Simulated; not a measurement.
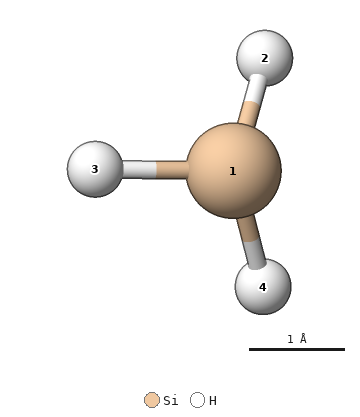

The structure as given in the input (ball-and-stick view, seen at a tilt; atoms are numbered from 1 in the order of the input).

# Geometry relaxation of SiH₃

- system: SiH₃, multiplicity 2
- method: r2SCAN/def2-SVP, UKS

Figures and captions count atoms from 1; the log counts them from 0 in places.

## Input file
```yaml
basis:
  gaussian:
    orbitals: def2-SVP
crystal:
  periodic: [false, false, false]
  atoms:
    - symbol: Si
      position_ang: [-0.707500, 1.106300, -0.961800]
    - symbol: H
      position_ang: [-1.786000, 0.228100, -1.502000]
    - symbol: H
      position_ang: [-0.233000, 2.004100, -2.046400]
    - symbol: H
      position_ang: [-1.309600, 1.937400, 0.121200]
magnetization:
  spin_polarized: true
  initial_magnetization: 1
hamiltonian:
  xc: {name: r2SCAN}
relax: {}
```

Launched with:
```bash
dft run run.yaml --threads 1 --pin off --max-ram 3480MiB --events-out events.jsonl --progress --plain --runs-dir runs
```

## The program's output
```
The last accepted step is kept in runs//last_step.txt (removed where the run ends without a failure and the disk answers)
Functional definition: r2SCAN
  name "r2SCAN"
  parameter k0 = 0.174
  parameter k1 = 0.065
  parameter a1 = 4.9479
  exchange = r2scan_x(k0 = k0, k1 = k1, a1 = a1)
  correlation = r2scan_c
370 factors; their error is unknown
mean field evaluation 1: about -7920.9755 eV, gradient 6.7e0 eV
mean field evaluation 2: about -7921.3163 eV, gradient 3.0e0 eV
mean field evaluation 4: about -7921.4013 eV, gradient 1.3e-1 eV
mean field evaluation 8: about -7921.3673 eV, gradient 1.6e-2 eV
mean field -7921.36729973 eV, -291.1048789696 hartree, gradient 2.9e-5 eV, S^2 0.753849; 0 other end points of the search recorded, 0 dependent functions left out
the calculation of the forces begins
reference -7921.36730809 eV, -291.1048792766 hartree; 9, 8 occupied and 24, 25 virtual orbitals, 370 factors
relax step   1: F+E_penalty+E_count = -7921.36729973 eV  Δ(F+E_penalty+E_count) = +0.000e0 eV  max|allowed force component| = 3.848e-1 eV/Å  Δτ_max = 0.0000 Å  (24 SCF iters, accepted)
these checks for a lower state are left out or cut short: starts, cluster_reference, orbital_swaps, neighbouring_geometries, increment
370 factors; their error is unknown
mean field evaluation 16: about -7921.4235 eV, gradient 1.9e-2 eV
mean field -7921.38966146 eV, -291.1057007478 hartree, gradient 1.3e-5 eV, S^2 0.754632; 0 other end points of the search recorded, 0 dependent functions left out
the calculation of the forces begins
reference -7921.38966996 eV, -291.1057010604 hartree; 9, 8 occupied and 24, 25 virtual orbitals, 370 factors
relax step   2: F+E_penalty+E_count = -7921.38966146 eV  Δ(F+E_penalty+E_count) = -2.236e-2 eV  max|allowed force component| = 1.078e-1 eV/Å  Δτ_max = 0.0718 Å  (28 SCF iters, accepted)
these checks for a lower state are left out or cut short: starts, cluster_reference, orbital_swaps, neighbouring_geometries, increment
370 factors; their error is unknown
mean field -7921.39111576 eV, -291.1057541925 hartree, gradient 2.4e-5 eV, S^2 0.754501; 0 other end points of the search recorded, 0 dependent functions left out
the calculation of the forces begins
reference -7921.39112424 eV, -291.1057545042 hartree; 9, 8 occupied and 24, 25 virtual orbitals, 370 factors
relax step   3: F+E_penalty+E_count = -7921.39111576 eV  Δ(F+E_penalty+E_count) = -1.454e-3 eV  max|allowed force component| = 2.753e-2 eV/Å  Δτ_max = 0.0100 Å  (29 SCF iters, accepted)
these checks for a lower state are left out or cut short: starts, cluster_reference, orbital_swaps, neighbouring_geometries, increment
370 factors; their error is unknown
mean field evaluation 32: about -7921.3912 eV, gradient 1.7e-4 eV
mean field -7921.39115993 eV, -291.1057558158 hartree, gradient 1.3e-5 eV, S^2 0.754524; 0 other end points of the search recorded, 0 dependent functions left out
the calculation of the forces begins
reference -7921.39116842 eV, -291.1057561275 hartree; 9, 8 occupied and 24, 25 virtual orbitals, 370 factors
relax step   4: F+E_penalty+E_count = -7921.39115993 eV  Δ(F+E_penalty+E_count) = -4.417e-5 eV  max|allowed force component| = 1.811e-2 eV/Å  Δτ_max = 0.0021 Å  (25 SCF iters, accepted)
these checks for a lower state are left out or cut short: starts, cluster_reference, orbital_swaps, neighbouring_geometries, increment
370 factors; their error is unknown
mean field -7921.39118022 eV, -291.1057565613 hartree, gradient 2.3e-5 eV, S^2 0.754505; 0 other end points of the search recorded, 0 dependent functions left out
the calculation of the forces begins
reference -7921.39118870 eV, -291.1057568730 hartree; 9, 8 occupied and 24, 25 virtual orbitals, 370 factors
relax step   5: F+E_penalty+E_count = -7921.39118022 eV  Δ(F+E_penalty+E_count) = -2.029e-5 eV  max|allowed force component| = 2.141e-3 eV/Å  Δτ_max = 0.0016 Å  (23 SCF iters, accepted)
```

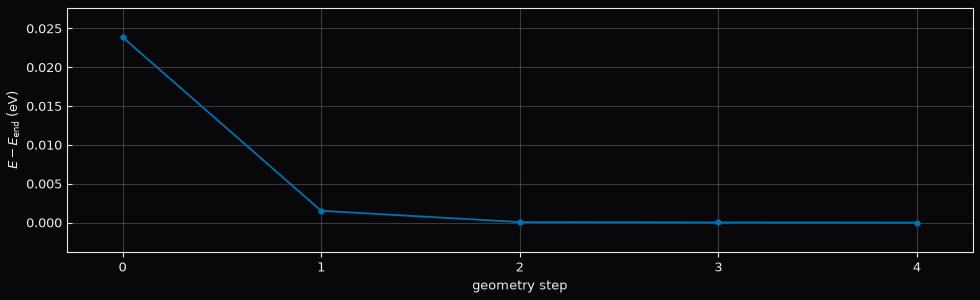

Progress of the relaxation, step by step (the first geometry is step 0 here and step 1 in the log).

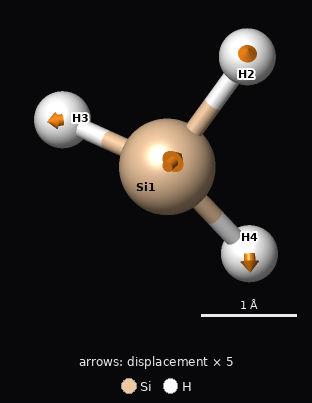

The starting structure with the displacements as orange arrows, magnified 5 times (ball-and-stick view, seen at a tilt). The two geometries are laid on each other by the best rigid fit. After 4 geometry steps the energy has fallen by 0.024 eV. Largest force component: 0.38 eV/Å at the start, 0.0021 eV/Å at the end. Si1 moves most after the best rigid fit: 0.063 Å. Largest moves by element: Si 0.063 Å, H 0.040 Å. Among the angles that change: H2–Si1–H4 107.4° → 111.7°, H2–Si1–H3 108.8° → 111.7°. (Atoms are counted from 1 in the order of the input.)

```
370 factors; their error is unknown
mean field -7921.39118022 eV, -291.1057565613 hartree, gradient 2.3e-5 eV, S^2 0.754505; 1 other end points of the search recorded, 0 dependent functions left out
the calculation of the forces begins
reference -7921.39118870 eV, -291.1057568730 hartree; 9, 8 occupied and 24, 25 virtual orbitals, 370 factors
Total energy: -7921.39118870 eV, -291.1057568730 hartree
Atom 0 at    -0.759376     1.137274    -0.979183 Å, force    -0.002141     0.000999    -0.000416 eV/Å
Atom 1 at    -1.782323     0.188699    -1.509887 Å, force     0.001060     0.000558     0.000957 eV/Å
Atom 2 at    -0.201375     2.005592    -2.057287 Å, force     0.000515    -0.000331     0.000197 eV/Å
Atom 3 at    -1.293025     1.944335     0.157357 Å, force     0.000565    -0.001226    -0.000738 eV/Å
Dipole moment:     0.006825    -0.004985     0.003253 e Å
```

## Trajectory as extended XYZ (Å, eV, eV/Å), 5 frames, from step=1 to step=5
```
4
Properties=species:S:1:pos:R:3:forces:R:3 step=1 energy=-7921.36730
Si   -0.7075    1.1063   -0.9618   -0.3848   0.1396  -0.0344
H    -1.7860    0.2281   -1.5020    0.0612  -0.1918  -0.0181
H    -0.2330    2.0041   -2.0464    0.2086   0.0499  -0.1139
H    -1.3096    1.9374    0.1212    0.1150   0.0022   0.1664
4
Properties=species:S:1:pos:R:3:forces:R:3 step=2 energy=-7921.38966
Si   -0.7666    1.1418   -0.9818   -0.0259  -0.0016   0.0092
H    -1.7840    0.1783   -1.5139    0.0611   0.0995   0.0447
H    -0.1950    2.0071   -2.0607   -0.0515  -0.0368   0.0539
H    -1.2906    1.9487    0.1674    0.0163  -0.0611  -0.1078
4
Properties=species:S:1:pos:R:3:forces:R:3 step=3 energy=-7921.39112
Si   -0.7588    1.1371   -0.9792   -0.0275   0.0057   0.0020
H    -1.7832    0.1876   -1.5104    0.0219   0.0203   0.0113
H    -0.2008    2.0061   -2.0580   -0.0058  -0.0089   0.0110
H    -1.2934    1.9450    0.1586    0.0114  -0.0172  -0.0243
4
Properties=species:S:1:pos:R:3:forces:R:3 step=4 energy=-7921.39116
Si   -0.7606    1.1381   -0.9797    0.0181  -0.0058   0.0007
H    -1.7819    0.1887   -1.5093   -0.0115  -0.0080  -0.0064
H    -0.2009    2.0054   -2.0572    0.0000   0.0043  -0.0045
H    -1.2928    1.9437    0.1573   -0.0066   0.0095   0.0102
4
Properties=species:S:1:pos:R:3:forces:R:3 step=5 energy=-7921.39118
Si   -0.7594    1.1373   -0.9792   -0.0021   0.0010  -0.0004
H    -1.7823    0.1887   -1.5099    0.0011   0.0006   0.0010
H    -0.2014    2.0056   -2.0573    0.0005  -0.0003   0.0002
H    -1.2930    1.9443    0.1574    0.0006  -0.0012  -0.0007
```

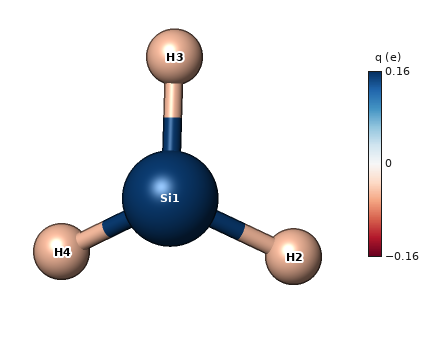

Mulliken charges, as the colour of each atom (ball-and-stick view, seen at a tilt; atoms are numbered from 1 in the order of the input). By element: Si +0.15 and H −0.05 e.

## Summary

| quantity | value |
| --- | --- |
| outcome | converged |
| total energy | −291.105757 hartree |
| basis functions | 33 |
| largest force | 0.002 eV/Å |
| ⟨S²⟩ | 0.755 |
| SCF solution under orbital rotations | stable |
| dipole moment | 0.04 D |
| hardware | 1 thread of Arm Neoverse V2, 24 GiB of memory available, shared host |
| wall time | 6.9 s |
| peak memory | 0.1 GiB |
